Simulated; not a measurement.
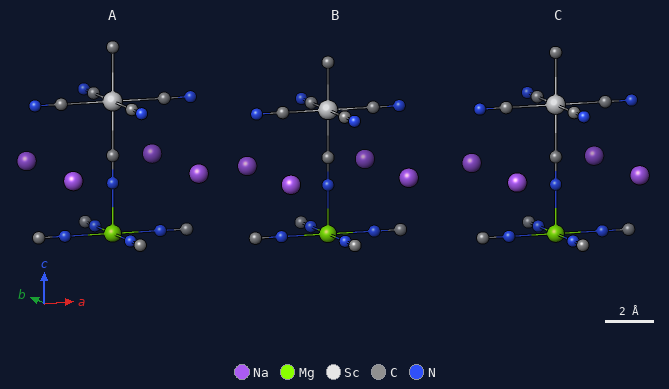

3 geometries from one relaxation of a crystal of Na2MgScC6N6 (a generated structure, set up in Fm-3m) (coarse preliminary run), in shuffled order. Style: ball-and-stick. Shown: the atoms within 5.0 Å of the atom that moves most (axes of the conventional cell (4 times the calculation's cell)), slightly off an axis. Lengths and directions refer to the drawn axes.

Theory: DFT PBE, scalar-relativistic, plane waves, PAW. Set-up: plane-wave cutoff 420 eV; k-point mesh 4 × 4 × 4; occupations gaussian; smearing width 0.1 eV; no spin polarisation; cell and atoms relaxed; force threshold 0.04 eV/Å; at most 70 steps.

> Order the frames from highest to lowest energy.

B, C, A. They are steps 0, 1, 6, at +182 meV per atom, +24.2 meV per atom relative to the last. The largest moves relative to the cell, 0.15 Å, are those of C atoms. Largest moves by element: C 0.15 Å, N 0.08 Å. Sc and Na and Mg stay in place. The volume changes by +21.0 %, with a = b = c 10.534 → 11.226 Å (+6.6 %). Near-neighbour distances that change, for instance: C–Sc 2.022 → 2.304 Å, Mg–N 2.075 → 2.135 Å. The space group stays Fm-3m (No. 225). Over 4 accepted moves (6 points after the start) the energy falls by 182 meV per atom. Largest force component: 3 eV/Å at the start, 0.018 eV/Å at the end. The pressure goes from 11.15 to 0.15 GPa. At 2 points the geometry stayed and the basis and grid were re-selected for the new cell (energy shift of 13.2 meV per atom at most each time).

Run time: the PBE cell relaxation behind this (16 atoms in its input) took 1.7 min on one thread of Arm Neoverse V2, with a peak memory of 0.62 GiB. Launch command: `dft run input.yaml --threads 1 --pin off --max-ram 2560MiB --backend cpu --events-out ev --progress --plain --runs-dir out`. The host was shared, so the time is rough. The program was a development build.
